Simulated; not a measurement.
# CH6AlFS: what the fields show

The calculation's input:

```
crystal:
  periodic: [false, false, false]
  atoms:
    - {symbol: Al, position_ang: [0.086296, -0.602984, 0.619109]}
    - {symbol: S, position_ang: [1.808928, 0.691858, -0.769799]}
    - {symbol: C, position_ang: [-1.535533, -0.284094, -0.419460]}
    - {symbol: F, position_ang: [0.310905, 0.338887, 1.986212]}
    - {symbol: H, position_ang: [2.734321, 0.635329, 0.203545]}
    - {symbol: H, position_ang: [0.856562, -1.994085, 0.628905]}
    - {symbol: H, position_ang: [1.371739, 1.897786, -0.366327]}
    - {symbol: H, position_ang: [-1.779658, 0.779317, -0.501779]}
    - {symbol: H, position_ang: [-1.457559, -0.691536, -1.432365]}
    - {symbol: H, position_ang: [-2.396002, -0.770477, 0.052058]}
basis:
  gaussian: {orbitals: def2-TZVPP}
hamiltonian: {xc: pbe0, dispersion: d4}
output: {orbitals: {seedname: orbitals}}
```

Run with:

```sh
dft run in.yaml --threads 4 --pin off --events-out ev --progress --plain --max-ram 9574MiB
```

The product side of a reaction path; geometry: PBE0-D4/def2-TZVP.

The calculation used RKS PBE0-D4/def2-TZVPP.

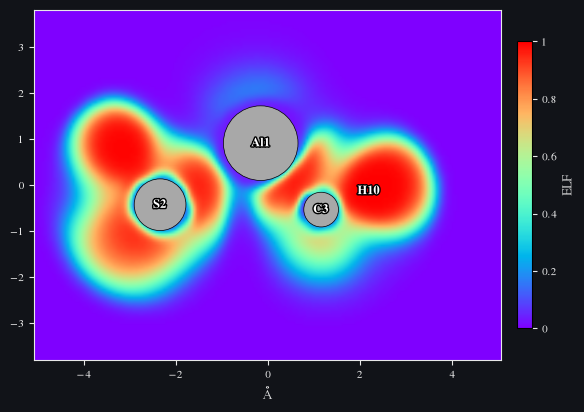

Figure 1. ELF on the plane of atoms S2, Al1 and C3. Grey discs cover the atomic cores.

Question: What does the map show?

Answer: The section cuts through Al, S, C and H sites.
C–Al (1.95 Å): the ELF peaks at about 0.95 between the atoms; a polar covalent bond.
Al–S (2.56 Å): the ELF peaks at about 0.95 in the valence shell of S, 1.0 Å from its nucleus, and is about 0.85 at the midpoint.
C–H (1.10 Å): the ELF climbs to about 1 towards the hydrogen, as it does in any bond to H: an ordinary covalent bond to hydrogen.
The ELF also peaks beside S2, away from the bonds: lone-pair regions.

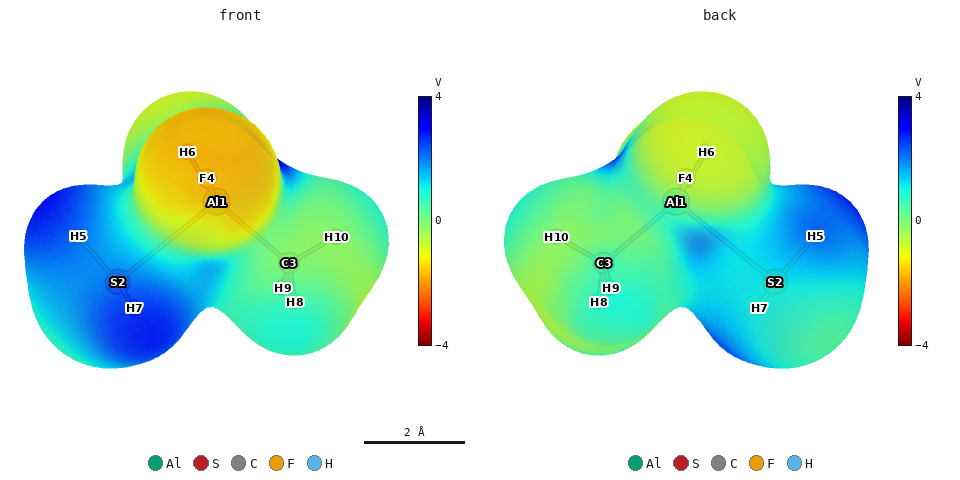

Figure 2. The electrostatic potential painted on the density surface at 0.004 e/bohr³, seen from the front and from behind; the colour scale runs from red (negative) to blue (positive).

Question: Describe the electrostatic potential map.

Answer: The most negative region (about −1.8 V) lies over F4, the most positive (about +3.4 V) over Al1.

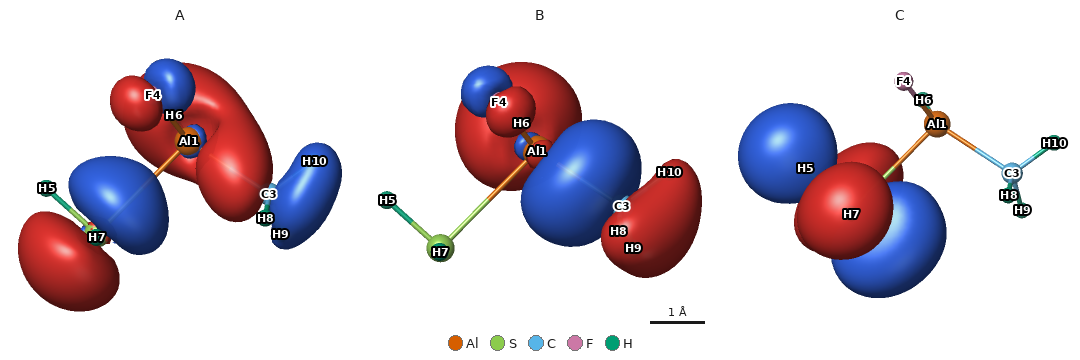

Figure 3. Three frontier orbitals at ±0.1 Å⁻³ᐟ² (red and blue are the two phases), in no order.

Question: Which picture is the HOMO−1, the HOMO and the LUMO?

Answer: A is the HOMO−1 (−8.63 eV). Its weight (Hirshfeld) is mainly on S2 (about 35 %), Al1 (about 20 %), H6 (about 20 %), C3 (about 10 %) and F4 (about 5 %). B is the HOMO (−7.64 eV). Its weight (Hirshfeld) is mainly on C3 (about 35 %), H6 (about 25 %) and Al1 (about 25 %). C is the LUMO (−0.62 eV). Its weight (Hirshfeld) is mainly on S2 (about 55 %), H5 (about 20 %) and H7 (about 20 %).

Question: What is the HOMO–LUMO gap?

Answer: 7.02 eV between the orbital energies.

Time and hardware: a run of the PBE0-D4/def2-TZVPP calculation behind this (10 atoms in its input) took 2.2 s of wall time on 4 threads of Arm Neoverse V2. The host was shared, so the time is rough. The program was a development build.
